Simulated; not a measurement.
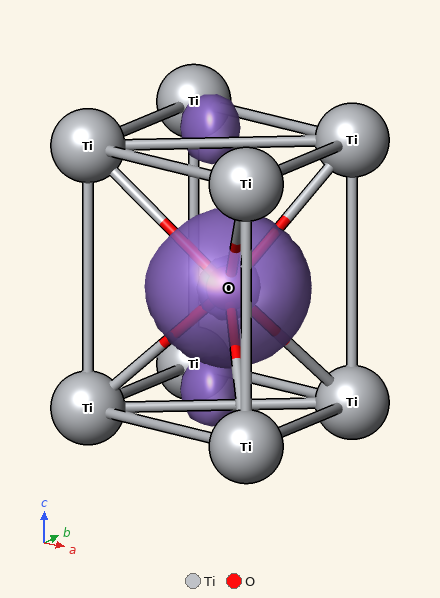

*TiO. Isosurface of the electron localisation function at 0.65 (purple), seen slightly off an axis. Core shells and regions of very low density are left out. Sticks mark near contacts.*

Space group P-6m2; a generated structure, not necessarily the stable one; built by placing these elements on a known structure type; computed pressure about 2 GPa in this cell.

These are results of Kohn-Sham DFT of a periodic cell, PBEsol, built-in PAW, not measurements.

Q: Where are the electrons localised?

A: At this value the surface marks out one region wrapped around O (its valence shell) and one pocket between the atoms, centred on no nucleus (multi-centre or interstitial), counted in one cell of 2 atoms. Regions shared between cells count once.

Values along the shortest contacts:
Ti–O (2.13 Å): the ELF peaks at about 0.80 in the valence shell of O, 0.6 Å from its nucleus, and is about 0.10 at the midpoint; no localised pair shows between them. Ti–Ti (2.78 Å): the ELF is about 0.25 at the midpoint; no shared electron pair shows on this line.

Run time: the PBEsol cell relaxation behind this (2 atoms in its input) took 13 s (wall time) on 2 threads of Arm Neoverse V1, with a peak memory of 0.32 GiB. The host was shared, so the time is rough. The program was a development build.
